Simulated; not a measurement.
System: Ti9Re7.

```cif
data_structure
_symmetry_space_group_name_H-M 'P 1'
_symmetry_Int_Tables_number 1
_cell_length_a 6.2600
_cell_length_b 6.2902
_cell_length_c 6.2836
_cell_angle_alpha 89.999
_cell_angle_beta 90.296
_cell_angle_gamma 90.000
_cell_volume 247.42
loop_
_atom_site_label
_atom_site_type_symbol
_atom_site_fract_x
_atom_site_fract_y
_atom_site_fract_z
_atom_site_occupancy
Ti1 Ti 0.99505 0.00000 0.99515 1
Ti2 Ti 0.99167 0.50000 0.50637 1
Ti3 Ti 0.50566 0.50001 0.99155 1
Ti4 Ti 0.99204 0.00001 0.50364 1
Ti5 Ti 0.50312 0.00000 0.99204 1
Ti6 Ti 0.50757 0.50001 0.50804 1
Ti7 Ti 0.50047 0.00001 0.50174 1
Ti8 Ti 0.24500 0.73181 0.24530 1
Ti9 Ti 0.24500 0.26820 0.24529 1
Re1 Re 0.99709 0.50000 0.99753 1
Re2 Re 0.75104 0.75019 0.75134 1
Re3 Re 0.75104 0.24981 0.75134 1
Re4 Re 0.75168 0.74934 0.24891 1
Re5 Re 0.24808 0.74873 0.75227 1
Re6 Re 0.75170 0.25068 0.24891 1
Re7 Re 0.24808 0.25128 0.75226 1
```

Space group Pm (the run itself found P1); a generated structure, not necessarily the stable one; computed without spin polarisation.

Theory: DFT PBE, scalar-relativistic, plane waves, PAW.

> What will maps of the valence pseudo-density and electron localisation function show?

Ti–Re (2.63 Å): ρ is about 0.39 e/Å³ halfway; the ELF is about 0.30 at the midpoint.
Re–Re (2.69 Å): ρ at the midpoint is about 0.48 e/Å³; the ELF is about 0.40 at the midpoint.
Ti–Re (2.67 Å): the density is about 0.38 e/Å³ at the midpoint; the ELF is about 0.35 at the midpoint.
Ti–Re (2.71 Å): the density is about 0.34 e/Å³ at the midpoint; the ELF is about 0.30 at the midpoint.

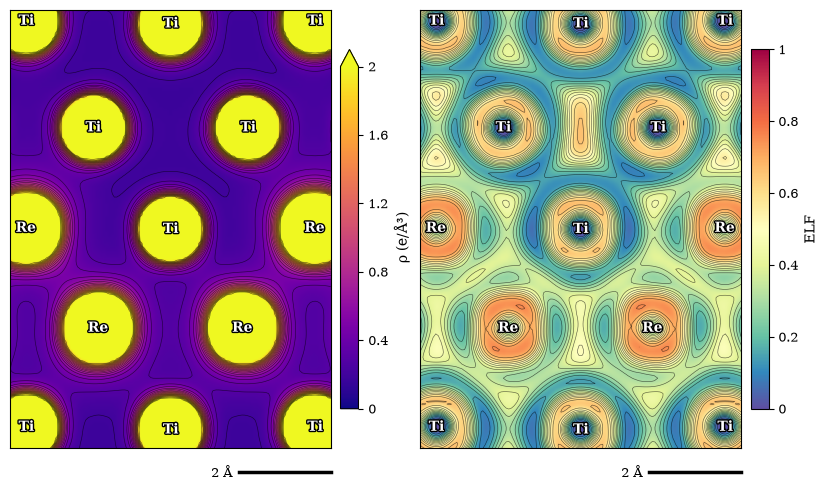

Computed valence pseudo-density and electron localisation function on the (101̄) plane of the conventional cell, in this order. 

Run time: the PBE single point behind this (16 atoms in its input) took 1.9 min on 4 threads of Intel Xeon Platinum 8259CL (Skylake/Cascade Lake), with a peak memory of 2.2 GiB. The command was `dft run input.yaml --threads 4 --pin off --max-ram 9216MiB --backend cpu --events-out ev --progress --plain --runs-dir out`. The host was shared with other jobs. The program was a development build.
